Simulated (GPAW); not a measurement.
# Eigenchannels: C₃ chain between two Pd chains

The transmission of a C₃ chain between two Pd chains is taken apart here into eigenchannels, independent ways through the junction (RPBE in GPAW, DZP basis). They are numbered by size at each energy, so that one number can stand for different waves at different energies. The atoms stand where they were built, without relaxation. Both spins are treated alike.

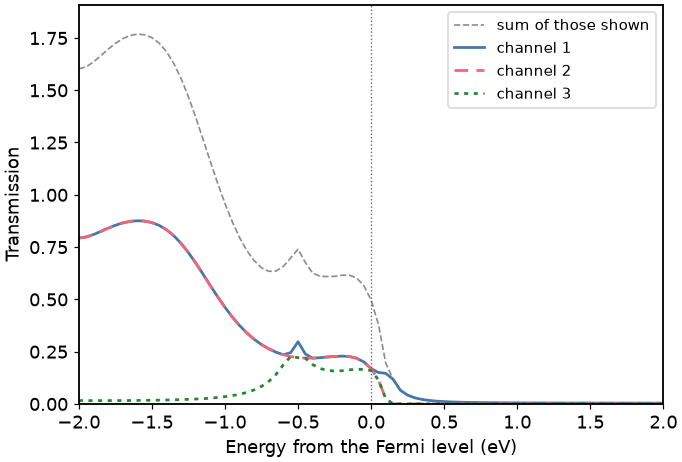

At the Fermi level channel 1, channel 2 and channel 3 pass 0.17, 0.17 and 0.16 of an electron wave for each spin. In this window channel 2 passes more than a tenth only up to 0.05 eV. The leads are straight, evenly spaced chains, which a free chain of such atoms needn't be.

Values given without a source come from calculations.

Cost of the run (GPAW, transmission, RPBE, LCAO, Pd14C3, 17 atoms, k-mesh 1×1×2, basis dzp, transverse mesh 1×1): 4.5 min of wall time on 1 thread of Arm Neoverse V2, shared host.
